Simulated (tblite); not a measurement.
# Geometry relaxation of C$_{2}$H$_{13}$NOSi$_{4}$ (part 1 of 4)

System: C$_{2}$H$_{13}$NOSi$_{4}$, SMILES O=C(C[SiH3])[SiH2]N([SiH3])[SiH3].
Method: GFN2-xTB geometry optimisation, gas phase (tblite 0.8.0).

It belongs to a series of runs on one base structure; here: H on C replaced by CH2SiH3.

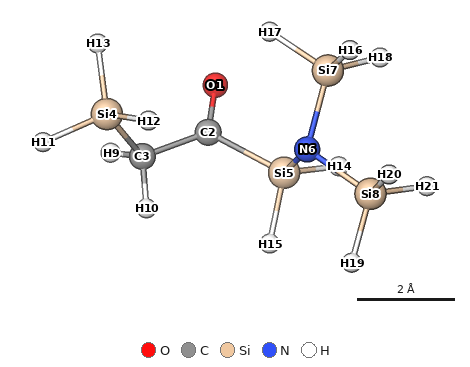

The structure as given in the input (ball-and-stick view, seen at a tilt; atoms are numbered from 1 in the order of the input).

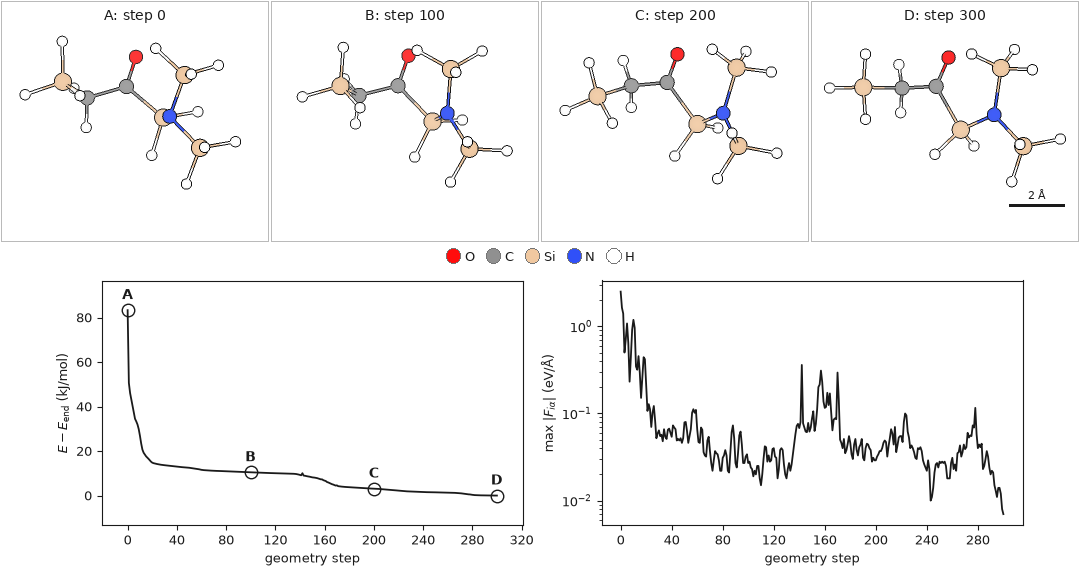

Frames of the relaxation (ball-and-stick view, seen at a tilt) above the curves, on which the letters mark them (steps are counted from 0).

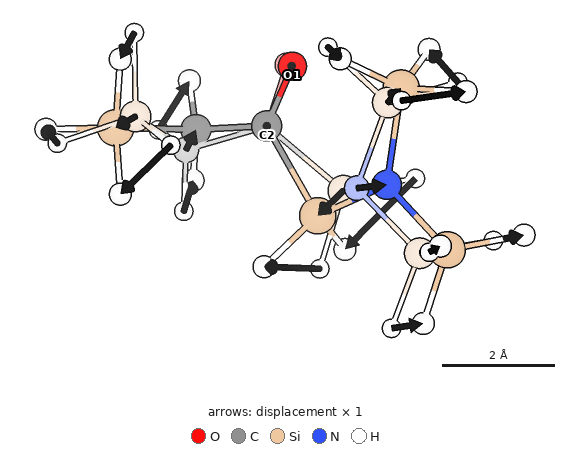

Start (faint) and end (solid) with the displacements as black arrows, at true length (ball-and-stick view, seen at a tilt). The two geometries are laid on each other by the best rigid fit. After 300 geometry steps the energy has fallen by 83.3 kJ/mol. Largest force component: 2.5 eV/Å at the start, 0.007 eV/Å at the end. The largest move after the best rigid fit is that of H14, 1.79 Å. By element the largest moves are H 1.79 Å, O 1.47 Å, Si 0.78 Å, C 0.64 Å, N 0.58 Å. Among the contacts that change: N6–Si7 1.688 → 1.780 Å, C3–Si4 1.839 → 1.918 Å, N6–Si8 1.681 → 1.742 Å, Si4–H13 1.498 → 1.460 Å. Among the angles that change: Si5–N6–Si7 109.6° → 122.3°, C2–Si5–N6 115.4° → 102.7°, H17–Si7–H18 110.9° → 122.8°. (Atoms are counted from 1 in the order of the input.)

The input that produced these results follows, with the program's output.

**Input file**
```
{"job": {"kind": "relax", "xc": "GFN2-xTB", "basis": "xTB"}, "charge": 0, "multiplicity": 1}
O      1.088200    -2.280200    -0.777400
C      1.088100    -1.056400    -0.940800
C      2.355000    -0.230300    -0.930800
Si     2.955000     0.259400     0.737200
Si    -0.598100    -0.202600    -1.140300
N     -1.235000     0.486900     0.268100
Si    -1.565200    -0.727000     1.393700
Si    -2.649200     1.324700    -0.084600
H      3.120300    -0.811100    -1.455500
H      2.183000     0.665400    -1.544300
H      4.190800     1.059900     0.610800
H      1.943900     1.085300     1.444000
H      3.259800    -0.932700     1.591700
H     -1.593000    -1.111500    -1.770100
H     -0.395200     0.914100    -2.117300
H     -2.159500    -0.126300     2.627000
H     -0.286200    -1.347800     1.808800
H     -2.496700    -1.748000     0.842100
H     -2.352500     2.409400    -1.043600
H     -3.177600     1.959000     1.145700
H     -3.684900     0.426900    -0.664800
```

The first line tells a small driver script what to run in tblite; the rest is the geometry in Å.

Launched with:
```bash
OMP_NUM_THREADS=1 python <driver script> task.json out
```

**What the program printed**
```
step      E/eV     max force
  0    -675.98443    3.130
  1    -676.32330    1.639
  2    -676.37030    1.418
  3    -676.40088    0.661
  4    -676.42962    0.715
  5    -676.46345    1.098
  6    -676.49029    0.671
  7    -676.50244    0.314
  8    -676.51660    0.466
  9    -676.53816    0.945
 10    -676.56932    1.263
 11    -676.60515    1.065
 12    -676.63374    0.377
 13    -676.64843    0.328
 14    -676.65731    0.459
 15    -676.66529    0.314
 16    -676.67106    0.179
 17    -676.67704    0.268
 18    -676.68365    0.444
 19    -676.69010    0.425
 20    -676.69461    0.220
 21    -676.69696    0.126
 22    -676.69843    0.145
 23    -676.69982    0.112
 24    -676.70111    0.077
 25    -676.70228    0.103
 26    -676.70334    0.125
 27    -676.70432    0.092
 28    -676.70520    0.063
 29    -676.70595    0.079
 30    -676.70656    0.091
 31    -676.70712    0.068
 32    -676.70775    0.065
 33    -676.70842    0.053
 34    -676.70910    0.077
 35    -676.70978    0.072
 36    -676.71047    0.067
 37    -676.71114    0.068
 38    -676.71175    0.070
 39    -676.71231    0.070
 40    -676.71291    0.065
 41    -676.71363    0.086
 42    -676.71440    0.076
 43    -676.71505    0.075
 44    -676.71553    0.069
 45    -676.71593    0.054
 46    -676.71630    0.051
 47    -676.71669    0.053
 48    -676.71712    0.063
 49    -676.71768    0.065
 50    -676.71840    0.086
 51    -676.71922    0.080
 52    -676.71998    0.070
 53    -676.72063    0.061
 54    -676.72130    0.060
 55    -676.72210    0.074
 56    -676.72307    0.105
 57    -676.72417    0.116
 58    -676.72545    0.109
 59    -676.72684    0.117
 60    -676.72807    0.076
 61    -676.72893    0.054
 62    -676.72951    0.055
 63    -676.72998    0.069
 64    -676.73050    0.065
 65    -676.73100    0.041
 66    -676.73135    0.036
 67    -676.73159    0.033
 68    -676.73184    0.052
 69    -676.73219    0.057
 70    -676.73257    0.039
 71    -676.73284    0.029
 72    -676.73297    0.024
 73    -676.73307    0.034
 74    -676.73324    0.041
 75    -676.73349    0.039
 76    -676.73378    0.035
 77    -676.73400    0.036
 78    -676.73415    0.032
 79    -676.73428    0.029
 80    -676.73445    0.042
 81    -676.73471    0.047
 82    -676.73500    0.048
 83    -676.73521    0.038
 84    -676.73536    0.023
 85    -676.73547    0.024
 86    -676.73562    0.042
 87    -676.73587    0.070
 88    -676.73625    0.083
 89    -676.73664    0.060
 90    -676.73689    0.033
 91    -676.73702    0.030
 92    -676.73716    0.039
 93    -676.73743    0.063
 94    -676.73786    0.070
 95    -676.73830    0.050
 96    -676.73858    0.029
 97    -676.73874    0.029
 98    -676.73890    0.040
 99    -676.73915    0.044
100    -676.73955    0.034
101    -676.73984    0.030
102    -676.74006    0.029
103    -676.74025    0.025
104    -676.74045    0.023
105    -676.74067    0.028
106    -676.74090    0.028
107    -676.74113    0.029
108    -676.74130    0.025
109    -676.74140    0.018
110    -676.74148    0.016
111    -676.74162    0.025
112    -676.74184    0.038
113    -676.74221    0.047
114    -676.74261    0.042
115    -676.74293    0.032
116    -676.74314    0.041
117    -676.74335    0.036
118    -676.74364    0.040
119    -676.74393    0.042
120    -676.74409    0.041
121    -676.74422    0.032
122    -676.74430    0.032
123    -676.74447    0.024
124    -676.74462    0.027
125    -676.74481    0.040
126    -676.74496    0.041
127    -676.74515    0.040
128    -676.74533    0.027
129    -676.74548    0.024
130    -676.74559    0.021
131    -676.74571    0.023
132    -676.74584    0.027
133    -676.74599    0.024
134    -676.74620    0.033
135    -676.74650    0.041
136    -676.74695    0.048
137    -676.74765    0.061
138    -676.74870    0.075
139    -676.75013    0.078
140    -676.75180    0.085
141    -676.75342    0.089
142    -676.74377    0.395
143    -676.75497    0.079
144    -676.75567    0.074
145    -676.75720    0.064
146    -676.75820    0.072
147    -676.75906    0.079
148    -676.76027    0.064
149    -676.76192    0.073
150    -676.76307    0.091
151    -676.76361    0.118
152    -676.76444    0.063
153    -676.76535    0.078
154    -676.76675    0.111
155    -676.76850    0.206
156    -676.77045    0.221
157    -676.77238    0.337
158    -676.77244    0.314
159    -676.77631    0.149
160    -676.77816    0.123
161    -676.78034    0.134
162    -676.78500    0.190
163    -676.78682    0.140
164    -676.78970    0.198
165    -676.79272    0.114
166    -676.79489    0.087
167    -676.79661    0.090
168    -676.79889    0.111
169    -676.80146    0.104
170    -676.80030    0.401
171    -676.80409    0.157
172    -676.80492    0.051
173    -676.80574    0.053
174    -676.80630    0.055
175    -676.80666    0.061
176    -676.80718    0.043
177    -676.80782    0.054
178    -676.80827    0.048
179    -676.80880    0.064
180    -676.80924    0.052
181    -676.80956    0.042
182    -676.80980    0.040
183    -676.81005    0.054
184    -676.81036    0.060
185    -676.81073    0.050
186    -676.81111    0.036
187    -676.81147    0.042
188    -676.81182    0.061
189    -676.81218    0.065
190    -676.81252    0.033
191    -676.81281    0.031
192    -676.81308    0.048
193    -676.81338    0.057
194    -676.81378    0.057
195    -676.81426    0.048
196    -676.81472    0.046
197    -676.81504    0.032
198    -676.81527    0.035
199    -676.81549    0.030
200    -676.81579    0.037
201    -676.81605    0.033
202    -676.81629    0.036
203    -676.81658    0.041
204    -676.81700    0.045
205    -676.81751    0.050
206    -676.81799    0.051
207    -676.81833    0.050
208    -676.81867    0.052
209    -676.81912    0.045
210    -676.81984    0.052
211    -676.82050    0.072
212    -676.82110    0.077
213    -676.82164    0.066
214    -676.82212    0.044
215    -676.82213    0.101
216    -676.82277    0.042
217    -676.82303    0.045
218    -676.82372    0.061
219    -676.82409    0.058
220    -676.82471    0.064
221    -676.82528    0.053
222    -676.82583    0.095
223    -676.82644    0.113
224    -676.82705    0.100
225    -676.82756    0.068
226    -676.82790    0.059
227    -676.82826    0.043
228    -676.82852    0.046
229    -676.82890    0.043
230    -676.82925    0.041
231    -676.82963    0.038
232    -676.82989    0.046
233    -676.83007    0.056
234    -676.83025    0.055
235    -676.83054    0.049
236    -676.83088    0.044
237    -676.83127    0.044
238    -676.83153    0.034
239    -676.83171    0.029
240    -676.83183    0.026
241    -676.83194    0.034
242    -676.83201    0.028
243    -676.83207    0.016
244    -676.83211    0.013
245    -676.83215    0.019
246    -676.83223    0.029
247    -676.83235    0.035
248    -676.83252    0.032
249    -676.83270    0.032
250    -676.83284    0.030
251    -676.83298    0.029
252    -676.83315    0.033
253    -676.83336    0.028
254    -676.83356    0.028
255    -676.83371    0.027
256    -676.83383    0.020
257    -676.83394    0.020
258    -676.83406    0.020
259    -676.83417    0.028
260    -676.83427    0.034
261    -676.83437    0.026
262    -676.83451    0.030
263    -676.83468    0.026
264    -676.83487    0.044
265    -676.83508    0.048
266    -676.83535    0.055
267    -676.83574    0.041
268    -676.83614    0.036
269    -676.83657    0.046
270    -676.83703    0.044
271    -676.83760    0.056
272    -676.83821    0.072
273    -676.83904    0.060
274    -676.83991    0.064
275    -676.84078    0.056
276    -676.84159    0.083
277    -676.84227    0.076
278    -676.84254    0.131
279    -676.84364    0.078
280    -676.84441    0.045
281    -676.84529    0.051
282    -676.84578    0.047
283    -676.84609    0.047
284    -676.84627    0.031
285    -676.84645    0.027
286    -676.84666    0.045
287    -676.84687    0.047
288    -676.84700    0.033
289    -676.84717    0.027
290    -676.84732    0.022
291    -676.84748    0.031
292    -676.84756    0.022
293    -676.84763    0.016
294    -676.84767    0.014
295    -676.84770    0.012
296    -676.84774    0.015
297    -676.84779    0.017
298    -676.84783    0.016
299    -676.84786    0.010
300    -676.84788    0.008
```

**Trajectory as extended XYZ (Å, eV, eV/Å), 39 of the 301 frames kept, from step=0 to step=300**
```
21
Properties=species:S:1:pos:R:3:forces:R:3 step=0 energy=-675.98443
O     1.0882   -2.2802   -0.7774    0.2530   1.4800  -0.2880
C     1.0881   -1.0564   -0.9408    0.3230  -1.1330   0.7950
C     2.3550   -0.2303   -0.9308   -0.8860  -0.6490  -2.0310
Si    2.9550    0.2594    0.7372    0.3570   0.1810   2.0560
Si   -0.5981   -0.2026   -1.1403    0.5770  -0.0180  -2.3670
N    -1.2350    0.4869    0.2681    0.9560   0.3590   0.1840
Si   -1.5652   -0.7270    1.3937   -0.1520  -1.8670   2.5070
Si   -2.6492    1.3247   -0.0846   -2.3770   1.9720  -0.4760
H     3.1203   -0.8111   -1.4555    0.0830  -0.0450   0.1880
H     2.1830    0.6654   -1.5443   -0.0570  -0.1230   0.2080
H     4.1908    1.0599    0.6108   -0.1550  -0.1280  -0.0920
H     1.9439    1.0853    1.4440    0.1820  -0.1860  -0.2240
H     3.2598   -0.9327    1.5917   -0.1140   0.4010  -0.3930
H    -1.5930   -1.1115   -1.7701    0.3850   0.0090   0.1380
H    -0.3952    0.9141   -2.1173    0.0200  -0.2290   0.3010
H    -2.1595   -0.1263    2.6270    0.1570  -0.1180  -0.5390
H    -0.2862   -1.3478    1.8088   -0.2540   0.1650  -0.2210
H    -2.4967   -1.7480    0.8421    0.2110   0.2360   0.2050
H    -2.3525    2.4094   -1.0436    0.0470  -0.3200   0.1680
H    -3.1776    1.9590    1.1457    0.2210  -0.2630  -0.2470
H    -3.6849    0.4269   -0.6648    0.2220   0.2780   0.1290
21
Properties=species:S:1:pos:R:3:forces:R:3 step=8 energy=-676.51660
O     1.1364   -2.2580   -0.7542   -0.1380   0.4450   0.0150
C     1.1012   -1.0478   -0.9198   -0.0290  -0.4130   0.0240
C     2.3464   -0.2430   -0.9739   -0.0410   0.0420   0.0250
Si    2.9345    0.2521    0.7765   -0.0150  -0.0090   0.0830
Si   -0.5829   -0.1693   -1.2330    0.0550  -0.1040  -0.0430
N    -1.3418    0.3973    0.2254    0.1330   0.1170  -0.0110
Si   -1.5404   -0.7955    1.4960   -0.0400   0.0140  -0.0940
Si   -2.7278    1.4139   -0.0922   -0.0050  -0.0990  -0.0030
H     3.1420   -0.8316   -1.4341   -0.0020   0.0570  -0.0080
H     2.1628    0.6626   -1.5446    0.1100   0.0560  -0.0990
H     4.1632    1.0324    0.5926    0.0080   0.0150  -0.0160
H     1.9269    1.0835    1.4362   -0.0260  -0.0410  -0.0230
H     3.2539   -0.9346    1.5699   -0.0570  -0.0020  -0.0280
H    -1.5077   -1.1560   -1.8039    0.1620  -0.0380  -0.2010
H    -0.3614    0.9691   -2.1483    0.0000  -0.1170   0.1690
H    -2.1699   -0.1110    2.6286    0.1260  -0.0240  -0.0260
H    -0.2344   -1.3732    1.8095   -0.0700   0.0960  -0.0090
H    -2.4793   -1.7649    0.9237    0.0040  -0.1990   0.2230
H    -2.3341    2.4274   -1.0713   -0.0060  -0.0300   0.1240
H    -3.1787    1.9641    1.1826    0.0570   0.0340  -0.0520
H    -3.7180    0.4995   -0.6663   -0.2250   0.1980  -0.0500
21
Properties=species:S:1:pos:R:3:forces:R:3 step=16 energy=-676.67106
O     1.1247   -2.2135   -0.6590   -0.0170   0.0420   0.0540
C     1.1034   -1.0217   -0.9087    0.0900   0.0160  -0.0430
C     2.3534   -0.2226   -0.9915   -0.0200  -0.0230   0.0240
Si    2.8949    0.2472    0.7825    0.0130   0.0010  -0.0430
Si   -0.5870   -0.1944   -1.2874    0.1510  -0.0970  -0.0030
N    -1.4561    0.2853    0.1442   -0.0570  -0.0620  -0.1150
Si   -1.5365   -0.8331    1.4935    0.0050   0.0230   0.0360
Si   -2.7730    1.4133   -0.0978   -0.0210   0.0600  -0.0230
H     3.1681   -0.8206   -1.4087   -0.1110   0.0210  -0.0280
H     2.2086    0.6755   -1.5921    0.0110  -0.0920   0.0400
H     4.1297    1.0125    0.5778    0.0090   0.0560   0.0950
H     1.8647    1.0616    1.4297    0.0290  -0.0300  -0.0100
H     3.1985   -0.9652    1.5433   -0.0550   0.0480  -0.0050
H    -1.2915   -1.2483   -2.0275   -0.0950   0.1050  -0.0400
H    -0.3141    1.0028   -2.0970   -0.0880  -0.0290   0.0620
H    -2.0824   -0.0884    2.6233    0.0120   0.1100   0.0520
H    -0.2014   -1.3250    1.7978    0.1080   0.0480  -0.0470
H    -2.4441   -1.9366    1.1991   -0.0740  -0.1100  -0.0720
H    -2.3039    2.4459   -1.0198    0.0550  -0.0080   0.0250
H    -3.1294    1.9911    1.1948    0.0570  -0.0410   0.0250
H    -3.9355    0.7511   -0.6971   -0.0030  -0.0360   0.0160
21
Properties=species:S:1:pos:R:3:forces:R:3 step=24 energy=-676.70111
O     1.1320   -2.2107   -0.6045    0.0130   0.0250   0.0120
C     1.1091   -1.0303   -0.9008    0.0010   0.0700   0.0180
C     2.3591   -0.2264   -0.9928   -0.0450  -0.0350  -0.0150
Si    2.9007    0.2550    0.7801   -0.0450  -0.0280  -0.0500
Si   -0.5861   -0.2199   -1.3034    0.0200  -0.0160  -0.0010
N    -1.5113    0.2184    0.1029    0.0090   0.0420  -0.0150
Si   -1.5425   -0.8463    1.4954    0.0360   0.0280  -0.0110
Si   -2.7772    1.4085   -0.1075   -0.0050   0.0200   0.0090
H     3.1566   -0.8330   -1.4274   -0.0230   0.0260   0.0380
H     2.2135    0.6664   -1.6002   -0.0240  -0.0650   0.0340
H     4.1297    1.0423    0.6295   -0.0100  -0.0020   0.0300
H     1.8567    1.0521    1.4229   -0.0140   0.0240  -0.0140
H     3.1635   -0.9610    1.5449    0.0170   0.0020   0.0100
H    -1.3014   -1.2180   -2.1014   -0.0420  -0.0150  -0.0460
H    -0.3416    1.0096   -2.0633    0.0210   0.0290  -0.0110
H    -2.0430   -0.0459    2.6152   -0.0070  -0.0150  -0.0220
H    -0.1734   -1.2723    1.7599    0.0300  -0.0090  -0.0090
H    -2.4347   -1.9788    1.2344    0.0020   0.0000   0.0200
H    -2.2640    2.4495   -1.0009   -0.0080  -0.0630   0.0320
H    -3.0812    1.9692    1.2085    0.0270  -0.0370  -0.0210
H    -3.9735    0.7883   -0.6920    0.0480   0.0190   0.0120
```

Timing: the GFN2-xTB geometry optimisation behind this (21 atoms in its input) needed 3.6 s (wall time) on one thread of Arm Neoverse V1, with a peak memory of 0.18 GiB. The host was shared with other jobs.
